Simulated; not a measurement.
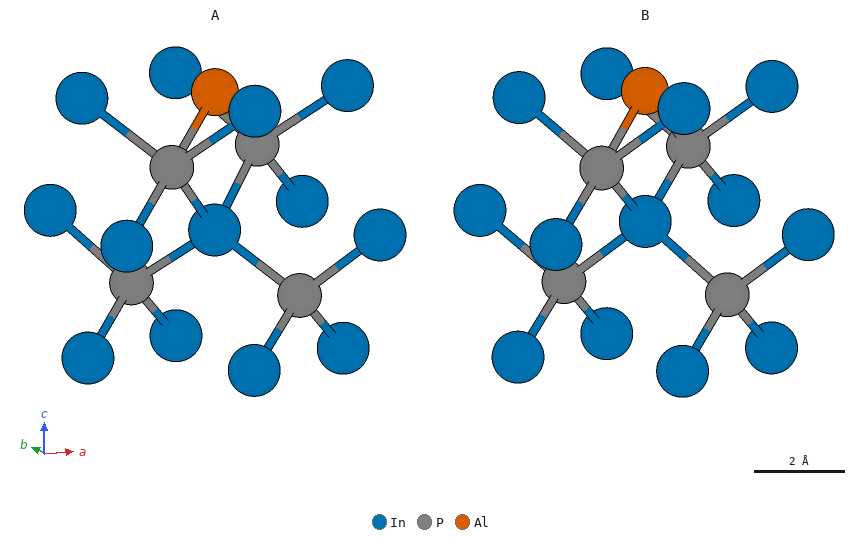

Two geometries of a defect cell of composition In₃₂P₃₂Al, drawn at one scale. One is the start of a relaxation, the other its converged end. Style: ball-and-stick. Shown: the atoms within 4.2 Å of the atom that moves most (axes of the cell of the calculation (origin shifted)), slightly off an axis.

The calculation used DFT, PBEsol, PAW, plane waves. (plane-wave cutoff 420 eV; k-point mesh 1 × 1 × 1; mesh shifted by (0.25, 0.25, 0.25); collinear spin; atoms relaxed in a fixed cell; force threshold 0.03 eV/Å; at most 80 steps)

**Which of the two is the end point?**

Structure A is the relaxed one. The atom that moves furthest is an In atom (0.19 Å roughly along −c). Largest moves by element: In 0.19 Å, P 0.10 Å, Al 0.03 Å. The cell doesn't change. Some distances before and after: In–P 2.500 → 2.620 Å, Al–P 2.561 → 2.455 Å, In–P 2.534 → 2.618 Å, In–P 2.580 → 2.510 Å. Among the angles between lasting bonds that change: P–In–P 109.8° → 100.8°, P–In–P 108.4° → 115.6°, In–P–In 109.9° → 104.2°. After 4 geometry steps the energy has fallen by 0.925 eV per cell of the calculation. Largest force component: 1.4 eV/Å at the start, 0.017 eV/Å at the end.

Run time: the PBEsol relaxation behind this (65 atoms in its input) took 23 s (wall time) on one NVIDIA H100 GPU, with 4 threads of AMD EPYC 7R13. Launch command: `dft run in.yaml --threads 4 --pin off --max-ram 38950MiB --runs-dir r --events-out ev --progress --plain --backend cuda --devices 0, --max-vram 37GiB`. The host was shared with other jobs. The program was a development build.
